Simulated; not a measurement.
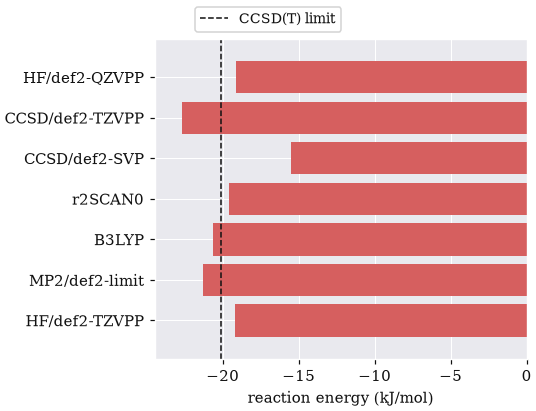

Electronic reaction energy of C₂H₆AlFS (C[S][Al]([CH3])[F]) + BH₂SeF (FB[SeH]) → CH₄BFSe (C[Se]BF) + CH₄AlFS ([CH3][Al]([F])[SH]) (SMILES in brackets) at several levels (functionals in def2-TZVPP unless a basis is named), isolated molecules at PBE0-D4 triple-zeta geometries, minima by their frequencies, no zero-point or thermal terms. The line is frozen-core CCSD(T) at the basis limit (MP2 extrapolated from triple and quadruple zeta, plus CCSD(T) less MP2 in a smaller set). The distance of CCSD/def2-TZVPP and CCSD/def2-SVP to the limit includes basis error.

**What range do the values span, the line included?**

From −22.7 kJ/mol (CCSD/def2-TZVPP) to −15.5 kJ/mol (CCSD/def2-SVP).

**Which level comes closest to the line (CCSD(T) limit), and which misses most?**

Closest B3LYP (−20.7 kJ/mol) and r2SCAN0 (−19.6 kJ/mol), against −20.1 kJ/mol; farthest CCSD/def2-SVP (−15.5 kJ/mol).

Note: no scalar relativity up to krypton; outer-core shells are correlated without core-valence functions, which makes the correlated values less sure; one conformer of each flexible molecule.
